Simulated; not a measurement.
## Molecular dynamics, with input and output: TiNH3BrClF2 (part 1 of 5)

System: TiNH3BrClF2.
Method: RHF/def2-SVP.

It belongs to a series of runs on one base structure; here: dynamics from the highest image of the converged band. Figures and captions count atoms from 1; the log counts them from 0 in places.

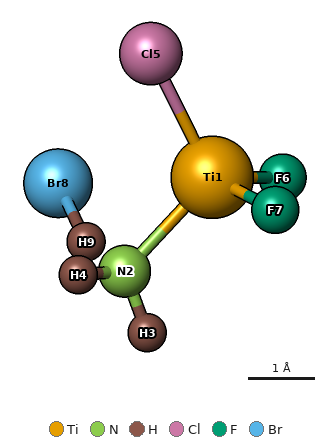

The structure as given in the input (ball-and-stick view, seen at a tilt; atoms are numbered from 1 in the order of the input). Sticks mark near contacts. Bond lengths as drawn: Br–H 1.66 Å, Cl–Ti 2.18 Å, F–Ti 1.71 Å, H–N 1.01 Å and N–Ti 1.96 Å.

**The input**
```yaml
crystal:
  periodic: [false, false, false]
  atoms:
    - { symbol: Ti, position_ang: [0.144063, -0.110302, 0.107961] }
    - { symbol: "N", position_ang: [0.124814, 0.217597, 2.037689] }
    - { symbol: H, position_ang: [-0.778288, 0.246941, 2.49165] }
    - { symbol: H, position_ang: [0.749215, -0.342241, 2.602626] }
    - { symbol: Cl, position_ang: [2.181802, -0.332748, -0.627965] }
    - { symbol: F, position_ang: [-0.909545, 0.955818, -0.707395] }
    - { symbol: F, position_ang: [-0.58861, -1.649361, -0.044579] }
    - { symbol: Br, position_ang: [1.213317, 2.923561, 1.503587] }
    - { symbol: H, position_ang: [0.605831, 1.455937, 1.997228] }
basis:
  gaussian: { orbitals: def2-SVP }
hamiltonian:
  xc: hf
md:
  timestep: 0.5
  n_steps: 200
  ensemble: nve
  temperature: 100.0
  initial_velocities: maxwell_boltzmann
  seed: 3640
```

Run on 4 threads of Arm Neoverse V1, 24 GiB of memory available, shared host.

Run as:
```bash
dft run input.yaml --threads 4 --pin off --max-ram 5120MiB --backend cpu --events-out ev --progress --plain --runs-dir out
```

**Log**
```
Engine: dft, aarch64-unknown-linux-gnu
Functional definition: HF
  exchange = exact_x
  correlation = 0
1500 factors; integrals over basis functions are off by at most 4.4e-4 eV
mean field evaluation 1: about -112505.6390 eV, gradient 6.0e1 eV
mean field evaluation 2: about -112505.7474 eV, gradient 6.0e1 eV
mean field evaluation 4: about -112513.9272 eV, gradient 5.3e0 eV
mean field evaluation 8: about -112514.0387 eV, gradient 8.3e-1 eV
mean field evaluation 16: about -112514.0424 eV, gradient 2.4e-5 eV
mean field -112514.04235904 eV, -4134.8147919377 hartree, gradient 2.4e-5 eV, S^2 0.000000; 0 other end points of the search recorded, 0 dependent functions left out
the calculation of the forces begins
reference -112514.04235904 eV, -4134.8147919377 hartree; 51, 51 occupied and 87, 87 virtual orbitals, 1500 factors
md step     0: t =     0.00 fs  T =   100.0 K  F+E_penalty+E_count = -112514.04235904 eV  E_kin = 0.090482 eV  conserved = -112513.95187704 eV  (45 SCF iters)
these checks for a lower state are left out or cut short: starts, cluster_reference, orbital_swaps, neighbouring_geometries, increment
1500 factors; integrals over basis functions are off by at most 4.3e-4 eV
mean field -112514.04194900 eV, -4134.8147768690 hartree, gradient 1.3e-5 eV, S^2 0.000000; 0 other end points of the search recorded, 0 dependent functions left out
the calculation of the forces begins
reference -112514.04194900 eV, -4134.8147768690 hartree; 51, 51 occupied and 87, 87 virtual orbitals, 1500 factors
md step     1: t =     0.50 fs  T =    99.6 K  F+E_penalty+E_count = -112514.04194900 eV  E_kin = 0.090082 eV  conserved = -112513.95186717 eV  (44 SCF iters)
[... from here on the SCF iterations and repeated set-up lines of each step are left out, up to the last step ...]
md step     2: t =     1.00 fs  T =    98.4 K  F+E_penalty+E_count = -112514.04083971 eV  E_kin = 0.089003 eV  conserved = -112513.95183668 eV  (43 SCF iters)
md step     3: t =     1.50 fs  T =    97.0 K  F+E_penalty+E_count = -112514.03952237 eV  E_kin = 0.087725 eV  conserved = -112513.95179747 eV  (44 SCF iters)
md step     4: t =     2.00 fs  T =    96.0 K  F+E_penalty+E_count = -112514.03863110 eV  E_kin = 0.086869 eV  conserved = -112513.95176235 eV  (44 SCF iters)
md step     5: t =     2.50 fs  T =    96.2 K  F+E_penalty+E_count = -112514.03874263 eV  E_kin = 0.087002 eV  conserved = -112513.95174048 eV  (44 SCF iters)
md step     6: t =     3.00 fs  T =    97.8 K  F+E_penalty+E_count = -112514.04023368 eV  E_kin = 0.088499 eV  conserved = -112513.95173501 eV  (44 SCF iters)
md step     7: t =     3.50 fs  T =   101.1 K  F+E_penalty+E_count = -112514.04323599 eV  E_kin = 0.091493 eV  conserved = -112513.95174253 eV  (44 SCF iters)
md step     8: t =     4.00 fs  T =   106.0 K  F+E_penalty+E_count = -112514.04769080 eV  E_kin = 0.095934 eV  conserved = -112513.95175690 eV  (44 SCF iters)
md step     9: t =     4.50 fs  T =   112.4 K  F+E_penalty+E_count = -112514.05345667 eV  E_kin = 0.101684 eV  conserved = -112513.95177270 eV  (44 SCF iters)
md step    10: t =     5.00 fs  T =   120.0 K  F+E_penalty+E_count = -112514.06040124 eV  E_kin = 0.108610 eV  conserved = -112513.95179144 eV  (42 SCF iters)
md step    11: t =     5.50 fs  T =   128.8 K  F+E_penalty+E_count = -112514.06838904 eV  E_kin = 0.116564 eV  conserved = -112513.95182536 eV  (43 SCF iters)
md step    12: t =     6.00 fs  T =   138.4 K  F+E_penalty+E_count = -112514.07711146 eV  E_kin = 0.125217 eV  conserved = -112513.95189468 eV  (43 SCF iters)
md step    13: t =     6.50 fs  T =   147.8 K  F+E_penalty+E_count = -112514.08579499 eV  E_kin = 0.133776 eV  conserved = -112513.95201911 eV  (43 SCF iters)
md step    14: t =     7.00 fs  T =   155.6 K  F+E_penalty+E_count = -112514.09294190 eV  E_kin = 0.140745 eV  conserved = -112513.95219687 eV  (43 SCF iters)
md step    15: t =     7.50 fs  T =   159.1 K  F+E_penalty+E_count = -112514.09638322 eV  E_kin = 0.143995 eV  conserved = -112513.95238789 eV  (43 SCF iters)
md step    16: t =     8.00 fs  T =   156.3 K  F+E_penalty+E_count = -112514.09389966 eV  E_kin = 0.141392 eV  conserved = -112513.95250813 eV  (43 SCF iters)
md step    17: t =     8.50 fs  T =   145.9 K  F+E_penalty+E_count = -112514.08445458 eV  E_kin = 0.131997 eV  conserved = -112513.95245762 eV  (42 SCF iters)
md step    18: t =     9.00 fs  T =   129.8 K  F+E_penalty+E_count = -112514.06959411 eV  E_kin = 0.117407 eV  conserved = -112513.95218717 eV  (43 SCF iters)
md step    19: t =     9.50 fs  T =   113.0 K  F+E_penalty+E_count = -112514.05402628 eV  E_kin = 0.102253 eV  conserved = -112513.95177340 eV  (44 SCF iters)
md step    20: t =    10.00 fs  T =   102.7 K  F+E_penalty+E_count = -112514.04434618 eV  E_kin = 0.092922 eV  conserved = -112513.95142371 eV  (69 SCF iters)
md step    21: t =    10.50 fs  T =   104.5 K  F+E_penalty+E_count = -112514.04593619 eV  E_kin = 0.094581 eV  conserved = -112513.95135538 eV  (43 SCF iters)
md step    22: t =    11.00 fs  T =   119.6 K  F+E_penalty+E_count = -112514.05981858 eV  E_kin = 0.108193 eV  conserved = -112513.95162558 eV  (44 SCF iters)
md step    23: t =    11.50 fs  T =   143.4 K  F+E_penalty+E_count = -112514.08184521 eV  E_kin = 0.129763 eV  conserved = -112513.95208266 eV  (44 SCF iters)
md step    24: t =    12.00 fs  T =   168.4 K  F+E_penalty+E_count = -112514.10490018 eV  E_kin = 0.152408 eV  conserved = -112513.95249201 eV  (43 SCF iters)
md step    25: t =    12.50 fs  T =   187.5 K  F+E_penalty+E_count = -112514.12237418 eV  E_kin = 0.169678 eV  conserved = -112513.95269659 eV  (43 SCF iters)
md step    26: t =    13.00 fs  T =   196.6 K  F+E_penalty+E_count = -112514.13060400 eV  E_kin = 0.177929 eV  conserved = -112513.95267498 eV  (43 SCF iters)
md step    27: t =    13.50 fs  T =   195.5 K  F+E_penalty+E_count = -112514.12935670 eV  E_kin = 0.176861 eV  conserved = -112513.95249578 eV  (42 SCF iters)
md step    28: t =    14.00 fs  T =   186.4 K  F+E_penalty+E_count = -112514.12092303 eV  E_kin = 0.168674 eV  conserved = -112513.95224875 eV  (43 SCF iters)
md step    29: t =    14.50 fs  T =   173.3 K  F+E_penalty+E_count = -112514.10879948 eV  E_kin = 0.156794 eV  conserved = -112513.95200545 eV  (43 SCF iters)
md step    30: t =    15.00 fs  T =   160.0 K  F+E_penalty+E_count = -112514.09658101 eV  E_kin = 0.144772 eV  conserved = -112513.95180873 eV  (44 SCF iters)
md step    31: t =    15.50 fs  T =   149.8 K  F+E_penalty+E_count = -112514.08725357 eV  E_kin = 0.135576 eV  conserved = -112513.95167744 eV  (44 SCF iters)
md step    32: t =    16.00 fs  T =   145.0 K  F+E_penalty+E_count = -112514.08285186 eV  E_kin = 0.131239 eV  conserved = -112513.95161259 eV  (43 SCF iters)
md step    33: t =    16.50 fs  T =   146.8 K  F+E_penalty+E_count = -112514.08440369 eV  E_kin = 0.132801 eV  conserved = -112513.95160296 eV  (44 SCF iters)
md step    34: t =    17.00 fs  T =   155.2 K  F+E_penalty+E_count = -112514.09207555 eV  E_kin = 0.140443 eV  conserved = -112513.95163207 eV  (44 SCF iters)
md step    35: t =    17.50 fs  T =   169.9 K  F+E_penalty+E_count = -112514.10541295 eV  E_kin = 0.153726 eV  conserved = -112513.95168661 eV  (44 SCF iters)
md step    36: t =    18.00 fs  T =   189.9 K  F+E_penalty+E_count = -112514.12354780 eV  E_kin = 0.171785 eV  conserved = -112513.95176306 eV  (43 SCF iters)
md step    37: t =    18.50 fs  T =   213.7 K  F+E_penalty+E_count = -112514.14526635 eV  E_kin = 0.193396 eV  conserved = -112513.95187001 eV  (44 SCF iters)
md step    38: t =    19.00 fs  T =   239.7 K  F+E_penalty+E_count = -112514.16889961 eV  E_kin = 0.216874 eV  conserved = -112513.95202544 eV  (44 SCF iters)
md step    39: t =    19.50 fs  T =   265.1 K  F+E_penalty+E_count = -112514.19209202 eV  E_kin = 0.239848 eV  conserved = -112513.95224449 eV  (44 SCF iters)
md step    40: t =    20.00 fs  T =   286.4 K  F+E_penalty+E_count = -112514.21162332 eV  E_kin = 0.259101 eV  conserved = -112513.95252239 eV  (43 SCF iters)
md step    41: t =    20.50 fs  T =   299.2 K  F+E_penalty+E_count = -112514.22355220 eV  E_kin = 0.270741 eV  conserved = -112513.95281150 eV  (43 SCF iters)
md step    42: t =    21.00 fs  T =   299.5 K  F+E_penalty+E_count = -112514.22400437 eV  E_kin = 0.270997 eV  conserved = -112513.95300712 eV  (43 SCF iters)
md step    43: t =    21.50 fs  T =   284.9 K  F+E_penalty+E_count = -112514.21077768 eV  E_kin = 0.257812 eV  conserved = -112513.95296616 eV  (43 SCF iters)
md step    44: t =    22.00 fs  T =   257.3 K  F+E_penalty+E_count = -112514.18541056 eV  E_kin = 0.232822 eV  conserved = -112513.95258836 eV  (43 SCF iters)
md step    45: t =    22.50 fs  T =   223.8 K  F+E_penalty+E_count = -112514.15447089 eV  E_kin = 0.202530 eV  conserved = -112513.95194054 eV  (44 SCF iters)
md step    46: t =    23.00 fs  T =   195.6 K  F+E_penalty+E_count = -112514.12831300 eV  E_kin = 0.177004 eV  conserved = -112513.95130949 eV  (44 SCF iters)
md step    47: t =    23.50 fs  T =   183.1 K  F+E_penalty+E_count = -112514.11671094 eV  E_kin = 0.165660 eV  conserved = -112513.95105062 eV  (44 SCF iters)
md step    48: t =    24.00 fs  T =   190.5 K  F+E_penalty+E_count = -112514.12364793 eV  E_kin = 0.172341 eV  conserved = -112513.95130700 eV  (44 SCF iters)
md step    49: t =    24.50 fs  T =   213.7 K  F+E_penalty+E_count = -112514.14523670 eV  E_kin = 0.193348 eV  conserved = -112513.95188879 eV  (44 SCF iters)
md step    50: t =    25.00 fs  T =   243.1 K  F+E_penalty+E_count = -112514.17244487 eV  E_kin = 0.219990 eV  conserved = -112513.95245478 eV  (44 SCF iters)
md step    51: t =    25.50 fs  T =   269.0 K  F+E_penalty+E_count = -112514.19612950 eV  E_kin = 0.243356 eV  conserved = -112513.95277341 eV  (43 SCF iters)
md step    52: t =    26.00 fs  T =   285.0 K  F+E_penalty+E_count = -112514.21065447 eV  E_kin = 0.257841 eV  conserved = -112513.95281323 eV  (68 SCF iters)
md step    53: t =    26.50 fs  T =   289.5 K  F+E_penalty+E_count = -112514.21463575 eV  E_kin = 0.261973 eV  conserved = -112513.95266317 eV  (43 SCF iters)
md step    54: t =    27.00 fs  T =   284.4 K  F+E_penalty+E_count = -112514.20979021 eV  E_kin = 0.257361 eV  conserved = -112513.95242886 eV  (43 SCF iters)
md step    55: t =    27.50 fs  T =   273.2 K  F+E_penalty+E_count = -112514.19938706 eV  E_kin = 0.247206 eV  conserved = -112513.95218145 eV  (45 SCF iters)
md step    56: t =    28.00 fs  T =   259.9 K  F+E_penalty+E_count = -112514.18711577 eV  E_kin = 0.235160 eV  conserved = -112513.95195620 eV  (44 SCF iters)
md step    57: t =    28.50 fs  T =   248.3 K  F+E_penalty+E_count = -112514.17646604 eV  E_kin = 0.224698 eV  conserved = -112513.95176761 eV  (44 SCF iters)
md step    58: t =    29.00 fs  T =   241.8 K  F+E_penalty+E_count = -112514.17042003 eV  E_kin = 0.218795 eV  conserved = -112513.95162532 eV  (44 SCF iters)
md step    59: t =    29.50 fs  T =   242.8 K  F+E_penalty+E_count = -112514.17124112 eV  E_kin = 0.219699 eV  conserved = -112513.95154257 eV  (44 SCF iters)
md step    60: t =    30.00 fs  T =   252.7 K  F+E_penalty+E_count = -112514.18023275 eV  E_kin = 0.228693 eV  conserved = -112513.95153989 eV  (43 SCF iters)
md step    61: t =    30.50 fs  T =   271.6 K  F+E_penalty+E_count = -112514.19741715 eV  E_kin = 0.245773 eV  conserved = -112513.95164366 eV  (44 SCF iters)
md step    62: t =    31.00 fs  T =   297.6 K  F+E_penalty+E_count = -112514.22115702 eV  E_kin = 0.269276 eV  conserved = -112513.95188105 eV  (44 SCF iters)
md step    63: t =    31.50 fs  T =   326.7 K  F+E_penalty+E_count = -112514.24782420 eV  E_kin = 0.295563 eV  conserved = -112513.95226100 eV  (44 SCF iters)
md step    64: t =    32.00 fs  T =   352.6 K  F+E_penalty+E_count = -112514.27178608 eV  E_kin = 0.319043 eV  conserved = -112513.95274351 eV  (44 SCF iters)
md step    65: t =    32.50 fs  T =   368.0 K  F+E_penalty+E_count = -112514.28618004 eV  E_kin = 0.332983 eV  conserved = -112513.95319705 eV  (43 SCF iters)
md step    66: t =    33.00 fs  T =   366.6 K  F+E_penalty+E_count = -112514.28504976 eV  E_kin = 0.331667 eV  conserved = -112513.95338322 eV  (43 SCF iters)
md step    67: t =    33.50 fs  T =   346.9 K  F+E_penalty+E_count = -112514.26692805 eV  E_kin = 0.313882 eV  conserved = -112513.95304556 eV  (44 SCF iters)
md step    68: t =    34.00 fs  T =   316.3 K  F+E_penalty+E_count = -112514.23837370 eV  E_kin = 0.286225 eV  conserved = -112513.95214843 eV  (44 SCF iters)
md step    69: t =    34.50 fs  T =   290.5 K  F+E_penalty+E_count = -112514.21394384 eV  E_kin = 0.262832 eV  conserved = -112513.95111187 eV  (44 SCF iters)
md step    70: t =    35.00 fs  T =   286.2 K  F+E_penalty+E_count = -112514.20960016 eV  E_kin = 0.258951 eV  conserved = -112513.95064951 eV  (44 SCF iters)
md step    71: t =    35.50 fs  T =   310.7 K  F+E_penalty+E_count = -112514.23228996 eV  E_kin = 0.281146 eV  conserved = -112513.95114409 eV  (44 SCF iters)
md step    72: t =    36.00 fs  T =   356.2 K  F+E_penalty+E_count = -112514.27451776 eV  E_kin = 0.322278 eV  conserved = -112513.95223986 eV  (44 SCF iters)
md step    73: t =    36.50 fs  T =   404.8 K  F+E_penalty+E_count = -112514.31945085 eV  E_kin = 0.366242 eV  conserved = -112513.95320842 eV  (44 SCF iters)
md step    74: t =    37.00 fs  T =   439.9 K  F+E_penalty+E_count = -112514.35157739 eV  E_kin = 0.397986 eV  conserved = -112513.95359097 eV  (45 SCF iters)
md step    75: t =    37.50 fs  T =   453.7 K  F+E_penalty+E_count = -112514.36387821 eV  E_kin = 0.410480 eV  conserved = -112513.95339783 eV  (43 SCF iters)
md step    76: t =    38.00 fs  T =   448.0 K  F+E_penalty+E_count = -112514.35821641 eV  E_kin = 0.405327 eV  conserved = -112513.95288929 eV  (44 SCF iters)
md step    77: t =    38.50 fs  T =   430.4 K  F+E_penalty+E_count = -112514.34172305 eV  E_kin = 0.389399 eV  conserved = -112513.95232407 eV  (44 SCF iters)
md step    78: t =    39.00 fs  T =   410.0 K  F+E_penalty+E_count = -112514.32285860 eV  E_kin = 0.371001 eV  conserved = -112513.95185767 eV  (44 SCF iters)
md step    79: t =    39.50 fs  T =   394.9 K  F+E_penalty+E_count = -112514.30885580 eV  E_kin = 0.357303 eV  conserved = -112513.95155235 eV  (44 SCF iters)
md step    80: t =    40.00 fs  T =   390.3 K  F+E_penalty+E_count = -112514.30456477 eV  E_kin = 0.353145 eV  conserved = -112513.95141984 eV  (44 SCF iters)
md step    81: t =    40.50 fs  T =   398.6 K  F+E_penalty+E_count = -112514.31212526 eV  E_kin = 0.360668 eV  conserved = -112513.95145720 eV  (44 SCF iters)
md step    82: t =    41.00 fs  T =   419.2 K  F+E_penalty+E_count = -112514.33094391 eV  E_kin = 0.379278 eV  conserved = -112513.95166542 eV  (44 SCF iters)
md step    83: t =    41.50 fs  T =   448.3 K  F+E_penalty+E_count = -112514.35770862 eV  E_kin = 0.405662 eV  conserved = -112513.95204629 eV  (69 SCF iters)
md step    84: t =    42.00 fs  T =   479.6 K  F+E_penalty+E_count = -112514.38648254 eV  E_kin = 0.433908 eV  conserved = -112513.95257494 eV  (44 SCF iters)
md step    85: t =    42.50 fs  T =   504.1 K  F+E_penalty+E_count = -112514.40927742 eV  E_kin = 0.456124 eV  conserved = -112513.95315315 eV  (44 SCF iters)
md step    86: t =    43.00 fs  T =   513.1 K  F+E_penalty+E_count = -112514.41780405 eV  E_kin = 0.464246 eV  conserved = -112513.95355845 eV  (43 SCF iters)
md step    87: t =    43.50 fs  T =   501.2 K  F+E_penalty+E_count = -112514.40699464 eV  E_kin = 0.453519 eV  conserved = -112513.95347548 eV  (43 SCF iters)
md step    88: t =    44.00 fs  T =   471.8 K  F+E_penalty+E_count = -112514.37960543 eV  E_kin = 0.426903 eV  conserved = -112513.95270291 eV  (44 SCF iters)
md step    89: t =    44.50 fs  T =   439.0 K  F+E_penalty+E_count = -112514.34867312 eV  E_kin = 0.397185 eV  conserved = -112513.95148828 eV  (44 SCF iters)
md step    90: t =    45.00 fs  T =   422.8 K  F+E_penalty+E_count = -112514.33319814 eV  E_kin = 0.382602 eV  conserved = -112513.95059601 eV  (44 SCF iters)
md step    91: t =    45.50 fs  T =   437.6 K  F+E_penalty+E_count = -112514.34670096 eV  E_kin = 0.395968 eV  conserved = -112513.95073287 eV  (44 SCF iters)
md step    92: t =    46.00 fs  T =   481.0 K  F+E_penalty+E_count = -112514.38707937 eV  E_kin = 0.435262 eV  conserved = -112513.95181744 eV  (44 SCF iters)
md step    93: t =    46.50 fs  T =   535.7 K  F+E_penalty+E_count = -112514.43779432 eV  E_kin = 0.484730 eV  conserved = -112513.95306390 eV  (44 SCF iters)
md step    94: t =    47.00 fs  T =   580.8 K  F+E_penalty+E_count = -112514.47924776 eV  E_kin = 0.525489 eV  conserved = -112513.95375877 eV  (44 SCF iters)
md step    95: t =    47.50 fs  T =   603.3 K  F+E_penalty+E_count = -112514.49960826 eV  E_kin = 0.545874 eV  conserved = -112513.95373468 eV  (43 SCF iters)
md step    96: t =    48.00 fs  T =   602.0 K  F+E_penalty+E_count = -112514.49796037 eV  E_kin = 0.544732 eV  conserved = -112513.95322789 eV  (43 SCF iters)
md step    97: t =    48.50 fs  T =   584.3 K  F+E_penalty+E_count = -112514.48123483 eV  E_kin = 0.528682 eV  conserved = -112513.95255323 eV  (44 SCF iters)
md step    98: t =    49.00 fs  T =   561.0 K  F+E_penalty+E_count = -112514.45950571 eV  E_kin = 0.507575 eV  conserved = -112513.95193091 eV  (44 SCF iters)
md step    99: t =    49.50 fs  T =   542.6 K  F+E_penalty+E_count = -112514.44242036 eV  E_kin = 0.490946 eV  conserved = -112513.95147430 eV  (44 SCF iters)
md step   100: t =    50.00 fs  T =   537.1 K  F+E_penalty+E_count = -112514.43719301 eV  E_kin = 0.485956 eV  conserved = -112513.95123722 eV  (44 SCF iters)
md step   101: t =    50.50 fs  T =   548.5 K  F+E_penalty+E_count = -112514.44758724 eV  E_kin = 0.496335 eV  conserved = -112513.95125206 eV  (44 SCF iters)
md step   102: t =    51.00 fs  T =   576.7 K  F+E_penalty+E_count = -112514.47332370 eV  E_kin = 0.521777 eV  conserved = -112513.95154630 eV  (44 SCF iters)
md step   103: t =    51.50 fs  T =   616.2 K  F+E_penalty+E_count = -112514.50971333 eV  E_kin = 0.557591 eV  conserved = -112513.95212229 eV  (44 SCF iters)
md step   104: t =    52.00 fs  T =   657.5 K  F+E_penalty+E_count = -112514.54781680 eV  E_kin = 0.594912 eV  conserved = -112513.95290488 eV  (44 SCF iters)
md step   105: t =    52.50 fs  T =   687.7 K  F+E_penalty+E_count = -112514.57590856 eV  E_kin = 0.622240 eV  conserved = -112513.95366822 eV  (44 SCF iters)
md step   106: t =    53.00 fs  T =   695.4 K  F+E_penalty+E_count = -112514.58323487 eV  E_kin = 0.629226 eV  conserved = -112513.95400876 eV  (44 SCF iters)
md step   107: t =    53.50 fs  T =   677.1 K  F+E_penalty+E_count = -112514.56619174 eV  E_kin = 0.612688 eV  conserved = -112513.95350382 eV  (44 SCF iters)
md step   108: t =    54.00 fs  T =   643.3 K  F+E_penalty+E_count = -112514.53419403 eV  E_kin = 0.582052 eV  conserved = -112513.95214228 eV  (45 SCF iters)
md step   109: t =    54.50 fs  T =   616.9 K  F+E_penalty+E_count = -112514.50892512 eV  E_kin = 0.558228 eV  conserved = -112513.95069758 eV  (45 SCF iters)
md step   110: t =    55.00 fs  T =   621.2 K  F+E_penalty+E_count = -112514.51236393 eV  E_kin = 0.562057 eV  conserved = -112513.95030661 eV  (45 SCF iters)
md step   111: t =    55.50 fs  T =   662.0 K  F+E_penalty+E_count = -112514.55034124 eV  E_kin = 0.599015 eV  conserved = -112513.95132631 eV  (45 SCF iters)
md step   112: t =    56.00 fs  T =   723.4 K  F+E_penalty+E_count = -112514.60749631 eV  E_kin = 0.654575 eV  conserved = -112513.95292175 eV  (45 SCF iters)
```

Timing: the run behind this (9 atoms in its input) took 7.9 min (wall time) on 4 threads of Arm Neoverse V1. The machine was shared, so the time is rough. The program was a development build.
